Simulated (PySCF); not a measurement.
## Geometry relaxation, with input and output: Al$_{2}$H$_{3}$ClO (part 1 of 2)

System: Al$_{2}$H$_{3}$ClO.
Method: RKS PBE-D4/def2-SVP, density fitting (PySCF 2.14.0).

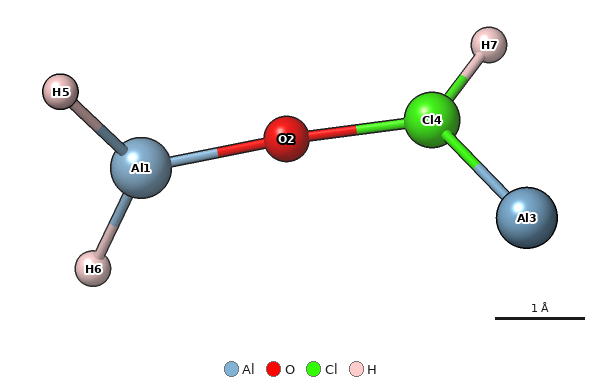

Fig. 1: The structure as given in the input (ball-and-stick view, seen at a tilt; atoms are numbered from 1 in the order of the input). Sticks mark near contacts.

**Input file**
```python
import json, numpy as np
from pyscf import gto, scf, dft, mp, cc
EV, BOHR = 27.211386245988, 0.529177210903
mol = gto.M(atom="""
Al -1.009004 0.513972 1.294671
O 0.129539 0.074811 0.132105
Al 0.319478 -1.591000 -2.644238
Cl 1.134993 -0.438077 -1.097761
H -1.230486 -0.455328 2.523463
H -1.780606 1.879947 1.102310
H 2.430075 -0.136258 -1.121631
""", basis="def2-svp", charge=0, spin=0, max_memory=4335, verbose=0)
def mean_field(mol, dm=None):
    mf = dft.RKS(mol, xc="pbe").density_fit()
    mf.conv_tol = 1e-9; mf.grids.level = 4
    mf.kernel(dm0=dm)
    if not mf.converged: mf = mf.newton().run(mf.mo_coeff, mf.mo_occ)
    assert mf.converged
    return mf
def d4(mol):
    from pyscf.dispersion.dftd4 import DFTD4Dispersion
    real = gto.M(atom=[(mol.atom_pure_symbol(i), mol.atom_coord(i)) for i in range(7)], unit='B', charge=mol.charge, spin=None, basis='def2-svp', verbose=0)
    r = DFTD4Dispersion(real, xc="pbe", atm=True).get_dispersion(grad=True); return r["energy"], r["gradient"]
def energy_and_gradient(mol, dm=None):
    mf = mean_field(mol, dm); e, g = d4(mol)
    return mf, (mf.e_tot + e) * EV, (mf.nuc_grad_method().kernel()[:7] + g) * EV / BOHR
out = {}
# rational-function steps on a BFGS-updated Hessian; the first Hessian (eV/A^2) comes from GFN2-xTB
H = np.load("h0.npy"); x = mol.atom_coords(unit="A").ravel(); dm = old = None; trust = 0.2; steps = []
for it in range(90):
    mol.set_geom_(x.reshape(-1, 3), unit="A"); mf, e, g = energy_and_gradient(mol, dm); g = g.ravel(); dm = mf.make_rdm1()
    print(f"relax step {it + 1}: E = {e:.6f} eV, largest force component {abs(g).max():.4f} eV/A", flush=True); steps.append([e, x.reshape(-1, 3).tolist(), (-g).reshape(-1, 3).tolist()])
    if abs(g).max() < 0.03: out['converged'] = True; break
    if old is not None:
        s, z = x - old[0], g - old[1]
        if s @ z > 1e-8: H = H + np.outer(z, z) / (s @ z) - np.outer(H @ s, H @ s) / (s @ H @ s)
        trust = max(0.03, trust / 2) if e > old[2] + 1e-4 else min(0.35, trust * 1.3)
    w, V = np.linalg.eigh(H); w = np.maximum(abs(w), 0.08); f = V.T @ g; M = np.diag(np.append(w, 0.0)); M[-1, :-1] = M[:-1, -1] = f
    dx = V @ (-f / (w - np.linalg.eigvalsh(M)[0])); big = np.linalg.norm(dx.reshape(-1, 3), axis=1).max(); dx *= min(1, trust / big)
    old = (x, g, e); x = x + dx
out.update(energy=e, forces=steps[-1][2], positions=steps[-1][1], steps=steps)
out['s2'] = mf.spin_square()[0]; out['nelec'] = mol.nelec
print(f"Total energy {out['energy']:.6f} eV, <S^2> {out['s2']:.4f}")
json.dump(out, open("out.json", "w"), default=float)
```

Run on 2 threads of AMD EPYC, 122 GiB of memory available, shared host.

Run as:
```bash
OMP_NUM_THREADS=2 python run.py
```

**What the program printed**
```
relax step 1: E = -27782.307236 eV, largest force component 5.0595 eV/A
relax step 2: E = -27784.163001 eV, largest force component 1.3410 eV/A
relax step 3: E = -27784.685591 eV, largest force component 1.6175 eV/A
relax step 4: E = -27784.963501 eV, largest force component 0.9896 eV/A
relax step 5: E = -27785.260044 eV, largest force component 0.9906 eV/A
relax step 6: E = -27785.592415 eV, largest force component 1.2027 eV/A
relax step 7: E = -27785.854223 eV, largest force component 1.5019 eV/A
relax step 8: E = -27786.575152 eV, largest force component 1.8782 eV/A
relax step 9: E = -27787.824603 eV, largest force component 2.6685 eV/A
relax step 10: E = -27789.499165 eV, largest force component 1.8989 eV/A
relax step 11: E = -27785.443911 eV, largest force component 25.2237 eV/A
relax step 12: E = -27789.485514 eV, largest force component 3.3590 eV/A
relax step 13: E = -27789.563077 eV, largest force component 2.5515 eV/A
relax step 14: E = -27789.862726 eV, largest force component 1.6111 eV/A
relax step 15: E = -27789.740178 eV, largest force component 2.2786 eV/A
relax step 16: E = -27789.903752 eV, largest force component 0.3050 eV/A
relax step 17: E = -27789.819760 eV, largest force component 0.9956 eV/A
relax step 18: E = -27789.906664 eV, largest force component 0.2939 eV/A
relax step 19: E = -27789.915382 eV, largest force component 0.1244 eV/A
relax step 20: E = -27789.917223 eV, largest force component 0.1474 eV/A
relax step 21: E = -27789.918531 eV, largest force component 0.1666 eV/A
relax step 22: E = -27789.921260 eV, largest force component 0.1171 eV/A
relax step 23: E = -27789.923281 eV, largest force component 0.1068 eV/A
relax step 24: E = -27789.926947 eV, largest force component 0.1515 eV/A
relax step 25: E = -27789.929775 eV, largest force component 0.2202 eV/A
relax step 26: E = -27789.934171 eV, largest force component 0.2412 eV/A
relax step 27: E = -27789.938306 eV, largest force component 0.1827 eV/A
relax step 28: E = -27789.940302 eV, largest force component 0.0826 eV/A
relax step 29: E = -27789.939999 eV, largest force component 0.0997 eV/A
relax step 30: E = -27789.941091 eV, largest force component 0.0391 eV/A
relax step 31: E = -27789.941245 eV, largest force component 0.0335 eV/A
relax step 32: E = -27789.942077 eV, largest force component 0.0437 eV/A
relax step 33: E = -27789.943167 eV, largest force component 0.0545 eV/A
relax step 34: E = -27789.944704 eV, largest force component 0.0682 eV/A
relax step 35: E = -27789.946403 eV, largest force component 0.0818 eV/A
relax step 36: E = -27789.947123 eV, largest force component 0.1516 eV/A
relax step 37: E = -27789.948369 eV, largest force component 0.0328 eV/A
relax step 38: E = -27789.949064 eV, largest force component 0.0571 eV/A
relax step 39: E = -27789.949841 eV, largest force component 0.0936 eV/A
relax step 40: E = -27789.950424 eV, largest force component 0.0720 eV/A
relax step 41: E = -27789.950712 eV, largest force component 0.0590 eV/A
relax step 42: E = -27789.950916 eV, largest force component 0.0291 eV/A
```

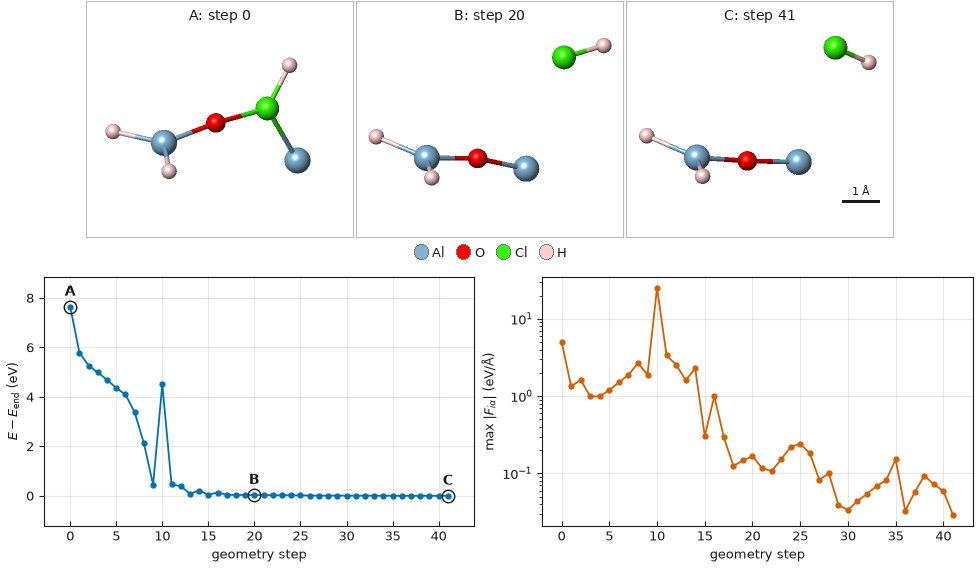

Fig. 2: Frames of the relaxation (ball-and-stick view, seen at a tilt) above the curves, on which the letters mark them (the first geometry is step 0 here and step 1 in the log).

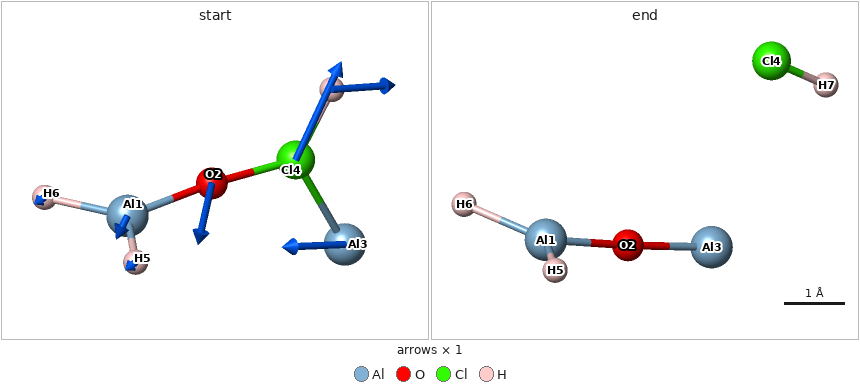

Fig. 3: Before (left) and after (right) the relaxation, at one scale (ball-and-stick view, seen at a tilt). The blue arrows give the displacements, at true length. After 41 geometry steps the energy has fallen by 7.644 eV. The largest force component goes from 5.1 to 0.029 eV/Å. Cl4 moves most after the best rigid fit: 1.84 Å. By element the largest moves are Cl 1.84 Å, H 1.30 Å, Al 1.30 Å, O 1.12 Å. Among the contacts that change: O2–Cl4 1.669 → 3.906 Å, O2–Al3 3.243 → 1.733 Å, Al3–Cl4 2.094 → 3.365 Å, Al1–O2 1.685 → 1.723 Å. New bonds form: O2–Al3 (3.24 → 1.73 Å). Bonds break: Al3–Cl4 (2.09 → 3.37 Å), O2–Cl4 (1.67 → 3.91 Å). (Atoms are counted from 1 in the order of the input.)

```
Total energy -27789.950916 eV, <S^2> 0.0000
```

**Trajectory as extended XYZ (Å, eV, eV/Å), 42 frames, from step=1 to step=42**
```
7
Properties=species:S:1:pos:R:3:forces:R:3 step=1 energy=-27782.30724
Al   -1.0090    0.5140    1.2947   -0.6205   0.2794   0.7004
O     0.1295    0.0748    0.1321   -4.3171   1.9647   4.8965
Al    0.3195   -1.5910   -2.6442   -0.5763  -1.3954  -2.0345
Cl    1.1350   -0.4381   -1.0978    5.0595  -0.5890  -2.9554
H    -1.2305   -0.4553    2.5235   -0.1474  -0.1330   0.3158
H    -1.7806    1.8799    1.1023   -0.2434   0.2760   0.0683
H     2.4301   -0.1363   -1.1216    0.8439  -0.4020  -0.9889
7
Properties=species:S:1:pos:R:3:forces:R:3 step=2 energy=-27784.16300
Al   -1.0613    0.5533    1.3793   -1.2334   0.5287   1.3410
O     0.0377    0.1321    0.2617   -0.0961  -0.1144  -0.1403
Al    0.3012   -1.6973   -2.8087   -0.2306  -0.4840  -0.6924
Cl    1.2957   -0.4695   -1.2126    0.9384  -0.0861  -0.5110
H    -1.2859   -0.4432    2.5866   -0.2851  -0.1306   0.4875
H    -1.8402    1.9112    1.1547   -0.4031   0.3748   0.1817
H     2.5466   -0.1384   -1.1716    1.3080  -0.0881  -0.6638
7
Properties=species:S:1:pos:R:3:forces:R:3 step=3 energy=-27784.68559
Al   -1.0985    0.5961    1.4634    0.3008  -0.2171  -0.4698
O     0.0675    0.1509    0.2824   -1.6175   0.3295   1.1797
Al    0.2892   -1.7844   -2.9435   -0.0413  -0.0768  -0.1056
Cl    1.3956   -0.4991   -1.3003    1.5278   0.3799   0.0086
H    -1.4101   -0.4110    2.7045   -0.0346   0.1676  -0.0086
H    -1.9675    1.9589    1.2652    0.0282  -0.0843   0.1456
H     2.7156   -0.1630   -1.2795   -0.1648  -0.4991  -0.7475
7
Properties=species:S:1:pos:R:3:forces:R:3 step=4 energy=-27784.96350
Al   -1.0901    0.6201    1.4998   -0.0960  -0.1670  -0.2301
O     0.0645    0.1752    0.3260   -0.9896   0.0097   0.4129
Al    0.1859   -1.8246   -2.9626    0.0488   0.1499   0.2300
Cl    1.4941   -0.4963   -1.3362    0.6999   0.3674   0.3136
H    -1.4642   -0.3565    2.7517    0.0824   0.0914  -0.0287
H    -2.0062    1.9613    1.3483    0.1196  -0.0302   0.0476
H     2.8042   -0.2315   -1.4288    0.1324  -0.4212  -0.7422
7
Properties=species:S:1:pos:R:3:forces:R:3 step=5 energy=-27785.26004
Al   -1.1351    0.6288    1.5328   -0.4224  -0.0516   0.1119
O     0.0546    0.2233    0.4123   -0.2020  -0.4091  -0.5891
Al    0.0456   -1.8374   -2.9117    0.1592   0.4200   0.6233
Cl    1.6440   -0.4469   -1.3199    0.9906   0.4029   0.2552
H    -1.5327   -0.3450    2.7685    0.0696   0.0029   0.0390
H    -2.0561    1.9563    1.3904    0.0669   0.0696   0.0070
H     2.9599   -0.3315   -1.6646   -0.6641  -0.4350  -0.4476
7
Properties=species:S:1:pos:R:3:forces:R:3 step=6 energy=-27785.59241
Al   -1.2642    0.5777    1.5037   -0.4128   0.0956   0.3180
O    -0.0459    0.1974    0.4143    0.3463  -0.6512  -1.2027
Al   -0.0573   -1.7730   -2.7571    0.2251   0.6237   0.9170
Cl    1.9767   -0.3424   -1.2902   -0.5774   0.1486   0.4780
H    -1.6486   -0.3681    2.7560    0.0339  -0.0975   0.0470
H    -2.1466    1.9284    1.4020    0.0057   0.0871  -0.0669
H     3.1616   -0.3731   -1.8218    0.3784  -0.2074  -0.4917
7
Properties=species:S:1:pos:R:3:forces:R:3 step=7 energy=-27785.85422
Al   -1.2937    0.5570    1.4871   -0.4084   0.0971   0.3177
O    -0.0809    0.1726    0.3908    0.4437  -0.8180  -1.5019
Al   -0.2784   -1.6776   -2.5293    0.3830   0.8428   1.2138
Cl    2.1642   -0.2805   -1.2613    0.4502  -0.1869  -0.4880
H    -1.6700   -0.3991    2.7338    0.0203  -0.0680   0.0397
H    -2.1552    1.9188    1.3745   -0.0081   0.0732  -0.0374
H     3.2903   -0.4474   -1.9924   -0.8813   0.0586   0.4555
7
Properties=species:S:1:pos:R:3:forces:R:3 step=8 energy=-27786.57515
Al   -1.3631    0.5065    1.4362   -0.0991   0.0539   0.0733
O    -0.2209    0.0622    0.2666    0.1164  -1.1354  -1.8782
Al   -0.3585   -1.5109   -2.2322    0.3916   1.2368   1.8535
Cl    2.3646   -0.1953   -1.1988    0.9085  -0.5747  -1.3212
H    -1.6675   -0.4380    2.7093   -0.0118  -0.0124   0.0275
H    -2.1521    1.9122    1.3254   -0.0114   0.0078   0.0158
H     3.3732   -0.4935   -2.1025   -1.2958   0.4246   1.2322
7
Properties=species:S:1:pos:R:3:forces:R:3 step=9 energy=-27787.82460
Al   -1.4014    0.4591    1.3760    0.0349   0.0173  -0.0471
O    -0.3640   -0.0626    0.1193   -0.3112  -1.6008  -2.4628
Al   -0.4694   -1.3554   -1.9389    0.3910   1.7365   2.6685
Cl    2.5442   -0.1298   -1.1632    1.2072  -0.7436  -1.7207
H    -1.6556   -0.4602    2.6823    0.0375   0.0334  -0.0701
H    -2.1370    1.8987    1.2875    0.0632  -0.0810  -0.0014
H     3.4579   -0.5063   -2.1571   -1.4222   0.6370   1.6330
7
Properties=species:S:1:pos:R:3:forces:R:3 step=10 energy=-27789.49917
Al   -1.4275    0.4136    1.3132    0.1568  -0.0502  -0.2086
O    -0.5269   -0.2048   -0.0487   -0.6302  -0.9662  -1.3036
Al   -0.5724   -1.1979   -1.6438    0.2854   1.2141   1.8600
Cl    2.7090   -0.0706   -1.1327    1.3544  -0.8152  -1.8989
H    -1.6323   -0.4735    2.6527    0.1123   0.0472  -0.2261
H    -2.1102    1.8829    1.2539    0.1638  -0.1987  -0.0810
H     3.5349   -0.5062   -2.1884   -1.4406   0.7699   1.8591
7
Properties=species:S:1:pos:R:3:forces:R:3 step=11 energy=-27785.44391
Al   -1.3829    0.3767    1.2291    0.0637  -0.4758  -0.6975
O    -0.7059   -0.3914   -0.2846   -4.0217  14.5973  25.2237
Al   -0.5442   -1.0613   -1.4333    3.4176 -14.0248 -24.0627
Cl    2.7054   -0.0901   -1.1695   -4.6827   1.6879   4.6353
H    -1.5694   -0.4682    2.5896    0.2462  -0.0420  -0.2782
H    -2.0403    1.8434    1.2166    0.2462  -0.0922  -0.2259
H     3.5129   -0.3644   -1.9417    4.7335  -1.6507  -4.5957
7
Properties=species:S:1:pos:R:3:forces:R:3 step=12 energy=-27789.48551
Al   -1.4131    0.3862    1.2572    0.0685  -0.2606  -0.3863
O    -0.6866   -0.3212   -0.1783   -0.7208   1.7657   3.1420
Al   -0.4964   -1.1412   -1.5815    0.4137  -1.5015  -2.5951
Cl    2.6766   -0.0895   -1.1576   -3.3590   1.1551   3.2291
H    -1.5742   -0.4744    2.5950    0.1391  -0.0774  -0.0619
H    -2.0484    1.8495    1.2151    0.1058   0.0566  -0.1272
H     3.5178   -0.3649   -1.9438    3.3537  -1.1386  -3.2004
7
Properties=species:S:1:pos:R:3:forces:R:3 step=13 energy=-27789.56308
Al   -1.4661    0.3768    1.2665   -0.1087   0.2840   0.4090
O    -0.6897   -0.2808   -0.1094   -0.2660   1.2379   2.1211
Al   -0.5521   -1.1129   -1.5143    0.4359  -1.4656  -2.5515
Cl    2.7423   -0.0208   -1.0714    1.5216  -0.8535  -2.0031
H    -1.5715   -0.5027    2.5882    0.0019  -0.0674   0.0492
H    -2.0538    1.8574    1.1857   -0.0086   0.0238  -0.0275
H     3.5671   -0.4722   -2.1383   -1.5772   0.8385   2.0005
7
Properties=species:S:1:pos:R:3:forces:R:3 step=14 energy=-27789.86273
Al   -1.4311    0.3948    1.2793    0.2172  -0.2750  -0.5571
O    -0.7514   -0.3301   -0.1666   -0.5572   0.8641   1.6111
Al   -0.4040   -1.1350   -1.6122    0.2392  -0.5908  -1.0543
Cl    2.5966   -0.0649   -1.0874    0.6180  -0.1829  -0.5439
H    -1.5086   -0.4845    2.6116    0.0353   0.0054  -0.0187
H    -1.9932    1.8910    1.2035    0.0489  -0.0310  -0.0178
H     3.4664   -0.4298   -2.0250   -0.6023   0.2108   0.5822
7
Properties=species:S:1:pos:R:3:forces:R:3 step=15 energy=-27789.74018
Al   -1.5775    0.2994    1.1860   -0.7388   0.5813   1.3757
O    -0.7737   -0.3097   -0.1284    1.3376  -1.0897  -2.2786
Al   -0.0941   -1.0555   -1.6101   -0.5531   0.2509   0.6278
Cl    2.6897    0.0170   -0.9888   -1.2857   0.6340   1.5588
H    -1.6771   -0.6125    2.4949   -0.0587   0.0364   0.0633
H    -2.1728    1.7696    1.0657   -0.0990   0.1125   0.0804
H     3.5770   -0.2639   -1.8099    1.3972  -0.5262  -1.4293
```

Timing: the PySCF run behind this (7 atoms in its input) took 5.6 min on 2 threads of AMD EPYC 7R43. The machine was shared with other jobs.
